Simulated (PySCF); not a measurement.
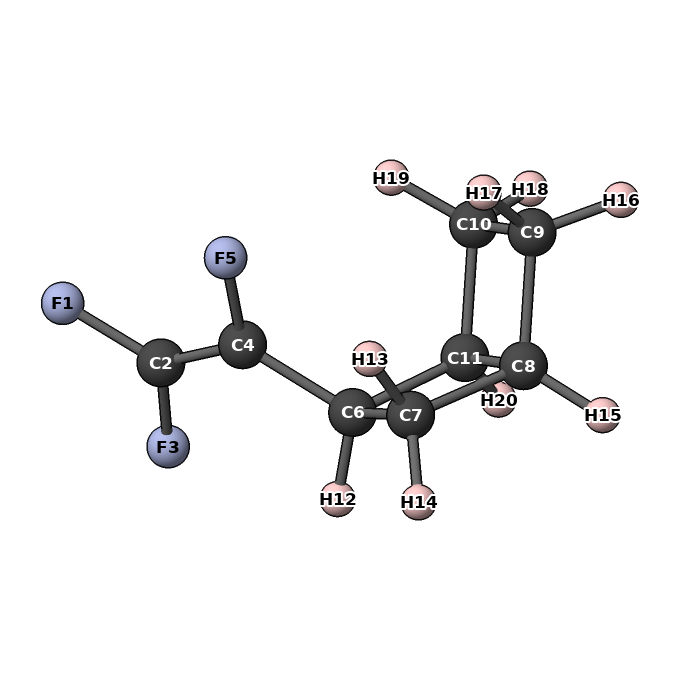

The questions are on IAO charges. The geometry was computed by an optimisation with GFN2-xTB. No frequency run is at hand to confirm it as a minimum. Level of theory: PBE0/pcSseg-1, gas phase (PySCF 2.14.0).

Which atom carries the highest charge (most positive or least negative)?

Answer. C2 (0.49 e).

And the lowest?

Answer. F5, C7, C9, C10 (−0.27 e).

Give the IAO charges atom by atom.

```json
{"atom": "F1", "value (e)": "−0.24"}
{"atom": "C2", "value (e)": "0.49"}
{"atom": "F3", "value (e)": "−0.25"}
{"atom": "C4", "value (e)": "0.18"}
{"atom": "F5", "value (e)": "−0.27"}
{"atom": "C6", "value (e)": "−0.14"}
{"atom": "C7", "value (e)": "−0.27"}
{"atom": "C8", "value (e)": "−0.12"}
{"atom": "C9", "value (e)": "−0.27"}
{"atom": "C10", "value (e)": "−0.27"}
{"atom": "C11", "value (e)": "−0.12"}
{"atom": "H12", "value (e)": "0.16"}
{"atom": "H13", "value (e)": "0.14"}
{"atom": "H14", "value (e)": "0.14"}
{"atom": "H15", "value (e)": "0.13"}
{"atom": "H16", "value (e)": "0.14"}
{"atom": "H17", "value (e)": "0.13"}
{"atom": "H18", "value (e)": "0.14"}
{"atom": "H19", "value (e)": "0.14"}
{"atom": "H20", "value (e)": "0.13"}
```

The PBE0/pcSseg-1 NMR shielding run behind this (20 atoms in its input) needed 55 s (wall time) on one thread (processor not recorded).
